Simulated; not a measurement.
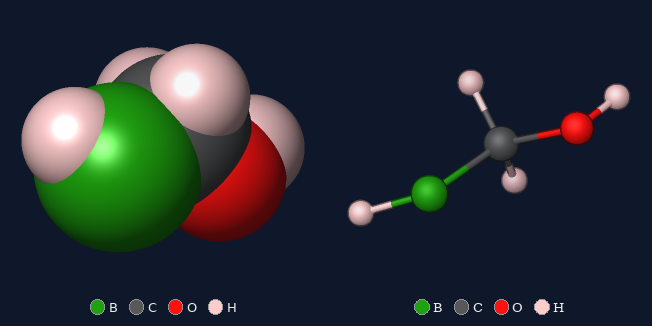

The same structure drawn twice, from different directions.

The species is neutral and a spin doublet. Computed geometry: PBE0-D4/def2-TZVP optimisation. No frequency run is at hand to confirm it as a minimum.

Count the atoms of each element.

Answer. CH4BO, 7 atoms: 1 carbon, 4 hydrogen, 1 boron and 1 oxygen.

Name some functional groups or characteristic bonds that it holds.

Answer. Among them: alcohol, B–H bond.

Does it have rings?

Answer. It has no ring.

Count the bonded pairs by element.

Answer. 2 C–H, 1 C–B, 1 C–O, 1 B–H, 1 O–H.

Write the SMILES.

Answer. [BH]CO

The parts below concern this one geometry. Atoms keep their numbers from picture to picture.

## Geometry

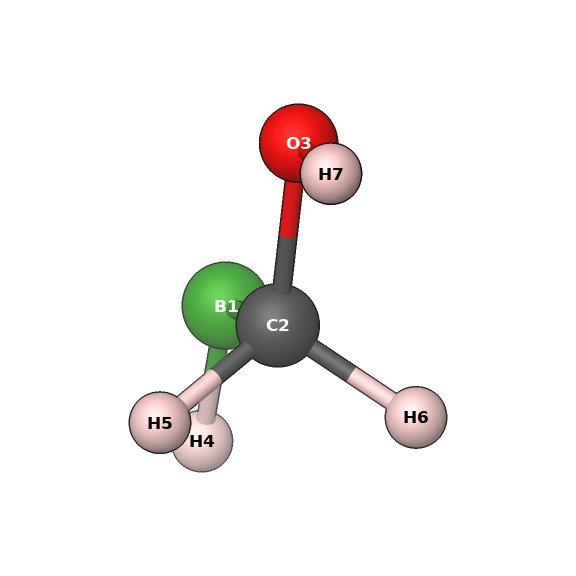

B1 lies behind C2. The molecule seen a little off the C2–B1 bond, C2 in front. Atoms fade into the background with distance from the viewer. No frequency run is at hand to confirm it as a minimum.

What is the torsion angle O3–C2–B1–H4? The sign is positive where the front bond must turn clockwise to cover the back bond.

Answer. 180°, antiperiplanar (anti).

## Charges

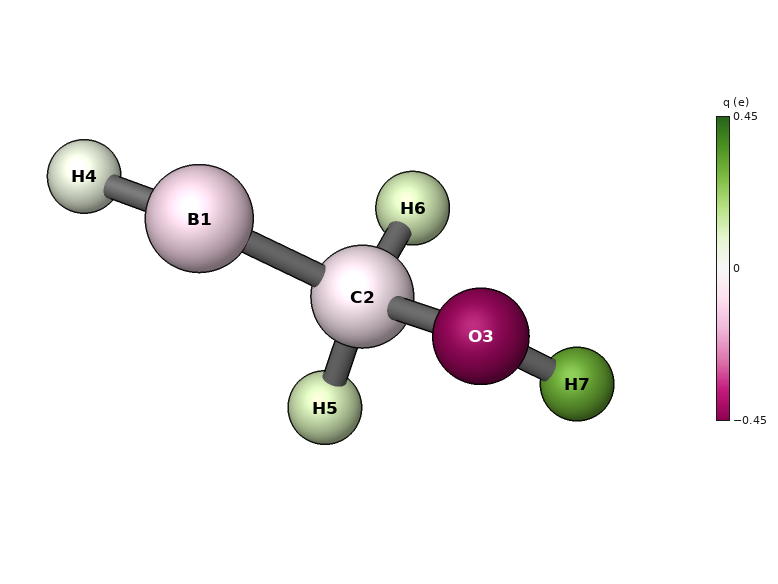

Atoms are coloured by their Mulliken charges. No frequency run is at hand to confirm it as a minimum. Level of theory: UKS PBE0-D4/def2-TZVP.

Which atom carries the highest charge (most positive or least negative)?

Answer. H7 (0.30 e).

And the lowest?

Answer. O3 (−0.43 e).

List the Mulliken charges.

| atom | value (e) |
| --- | --- |
| B1 | −0.10 |
| C2 | −0.06 |
| O3 | −0.43 |
| H4 | 0.05 |
| H5 | 0.12 |
| H6 | 0.12 |
| H7 | 0.30 |

## Dipole moment

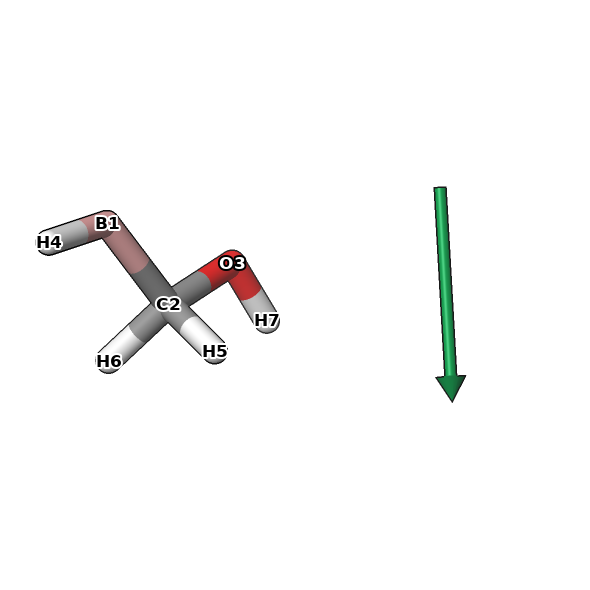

The arrow beside the molecule shows the direction of the dipole moment, from the negative to the positive end (its length means nothing). No frequency run is at hand to confirm it as a minimum. Level of theory: UKS PBE0-D4/def2-TZVP.

How large is the dipole moment?

Answer. 2.54 D; it points from the side of B1 to the side of H5, H6 (the outermost atoms at the two ends).

## Electronic properties

No frequency run is at hand to confirm it as a minimum. Method: UKS PBE0-D4/def2-TZVPP.

What is the dispersion correction?

Answer. −6.4 kJ/mol.

What is the HOMO energy (Kohn–Sham orbital)?

Answer. −5.79 eV.

What is the ⟨S²⟩ of the determinant?

Answer. 0.752.

Mulliken values depend strongly on the basis set and can even reverse the polarity of a bond.

Wall-clock times with 7 atoms in the input: PBE0-D4/def2-TZVPP, 3.5 s; PBE0-D4/def2-TZVP relaxation, 18 s. They ran on 2 threads of Arm Neoverse V1. Launch command: `dft run in.yaml --threads 2 --pin off --events-out ev --progress --plain --max-ram 4352MiB`. This isn't a like-for-like benchmark. The hosts were shared with other jobs. The program was a development build.
